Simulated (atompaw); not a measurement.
# Cl: pseudopotential generation

System: chlorine (Cl, Z = 17), core [Ne], reference valence 3s2 3p5, valence charge 7.
Method: PAW (atompaw) potential, PBEsol, scalar-relativistic, made with atompaw 4.2.0.5.

**Input**
```
Cl 17
GGA-PBESOL scalarrelativistic loggrid 1500 logderivrange -4 5 226
3 3 0 0 0 0
3 1 5
0 0 0
c
c
v
c
v
2
1.60 1.40 1.45 1.40
y
-0.9
n
y
-0.2
n
y
-0.05
y
1.5
n
custom rrkj gramschmidtortho sinc
3 0.5 vpsmatchnc
1.40
1.40
1.60
1.60
1.45
1.60
```

The lines that ask for output files, and the closing END, are left off the end of the input.

Hardware: 1 CPU thread, shared host.

Command:
```bash
atompaw < Cl.input > Cl.log
```

**The program's output**
```
 Completed calculations for Cl (AE)

 Exchange-correlation type: GGA, Perdew-Burke-Ernzerhof modified (PBEsol)

 Radial integration grid is logarithmic
 r0 =   4.7245608E-04 h =   8.0317534E-03   n =      1500 rmax =   8.0000000E+01

 Scalar relativistic calculation

 AEatom converged in  29 iterations
   nz     =  17.00
   delta  =       1.255897995028E-17

 All Electron Orbital energies:
  n  l      occupancy      energy
  1  0      2.0000000E+00 -2.0188776E+02
  2  0      2.0000000E+00 -1.8535699E+01
  3  0      2.0000000E+00 -1.5154236E+00
  2  1      6.0000000E+00 -1.4069107E+01
  3  1      5.0000000E+00 -6.2926537E-01

 Total energy
   Total                    :     -921.48166653106068

 ---
 Completed calculations for Cl (SC)

 Exchange-correlation type: GGA, Perdew-Burke-Ernzerhof modified (PBEsol)

 Radial integration grid is logarithmic
 r0 =   4.7245608E-04 h =   8.0317534E-03   n =      1500 rmax =   8.0000000E+01

 Scalar relativistic calculation

 SCatom converged in   1 iterations
   nz     =  17.00
   delta  =       1.560690612449E-17

 Valence Electron Orbital energies:
  n  l      occupancy      energy
   3  0      2.0000000E+00 -1.5154236E+00
   3  1      5.0000000E+00 -6.2926537E-01

 Total energy
   Total                    :     -921.48166653037481
   Valence                  :      -77.77498374840266

 PAW parameters:
       lmax =            2
         rc =    1.6004318287361394
        irc =         1013
   rc_shape =    1.4073731453271225
    rc_vloc =    1.4533374138829673
    rc_core =    1.4073731453271225
   Vloc: VPS match (norm-conservation) with l= 3;e=   5.0000E-01
   Projector type: RRKJ pseudization + Gram-Schmidt ortho.
   Sinc^2 compensation charge shape zeroed at   1.4074E+00

 Number of basis functions     6
 No.   n  nodes  l      Energy         Cp coeff         Occ
  1    3    2    0   -0.1515424E+01  0.1000000E+01  0.2000000E+01
  2  999    3    0   -0.9000000E+00  0.4875095E-03  0.0000000E+00
  3    3    1    1   -0.6292654E+00  0.1000000E+01  0.5000000E+01
  4  999    2    1   -0.2000000E+00  0.7219959E-03  0.0000000E+00
  5  999    0    2   -0.5000000E-01  0.1000000E+01  0.0000000E+00
  6  999    1    2    0.1500000E+01 -0.9625592E-01  0.0000000E+00

 Eigenvalues of overlap operator (in the basis of projectors):
    1       -1.35232742E+01
    2        2.59735688E-01
    3        2.85603340E-01
    4        1.38972735E+00
    5        4.98351406E+00
    6        8.61146571E+02

The overlap operator has at least one negative eigenvalue!
It might be not positive definite...
Program is stopping.
This probably means that your projectors are too similar
or that your PAW basis is incomplete.
Advice: try to change your input parameters (f.i. : reference energies).
```

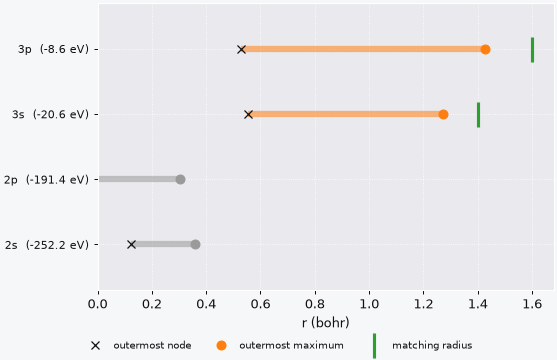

Outer shells of the all-electron reference atom: each bar runs from the outermost node (or the nucleus) to the outermost maximum of u(r); the tick is the radius chosen for the pseudo-wave. Shells without a tick have no pseudo-wave of their own. Levels, nodes and maxima are from ld1.x, scalar-relativistic.

- Radii against the shells: 3s: 1.40 bohr, outside the maximum; 3p: 1.60 bohr, outside the maximum.

**Outcome**

```tsv
quantity	value
outcome	ended with an error
wall time	0.89 s
```

**What went wrong**

The generator stopped with the message “atompaw: The overlap operator has at least one negative eigenvalue!”. In words: the overlap operator built from these waves and projectors is not positive definite.
